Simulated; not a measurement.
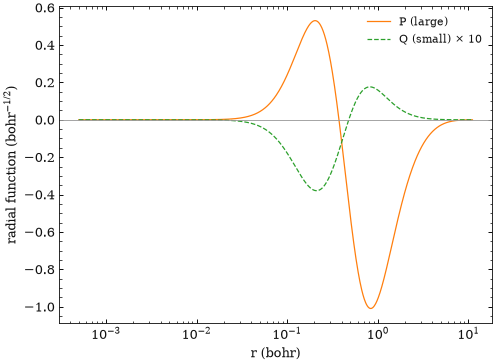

System: Fm⁺ (Z = 100, 99 electrons), configuration [Rn] 5f12 7s1 (5f5/2: 6, 5f7/2: 6). The calculation used the in-house radial solver at this level: Dirac Kohn-Sham, LDA (Slater exchange, Perdew-Wang correlation), spin-unpolarised, spherical densities, finite nucleus.

The plot shows the large and small radial components of the 5f7/2 spinor.

Read the plot.

The spinor has κ = −4: the large component has l = 3 and 1 radial node (r = 0.373 bohr), the small one has l = 4. The small component carries 0.049 % of the norm; ⟨r⟩ = 1.15 bohr and the eigenvalue is −10.9 eV.

Timing: the run behind this took 0.19 s (wall time) on one thread (processor not recorded).
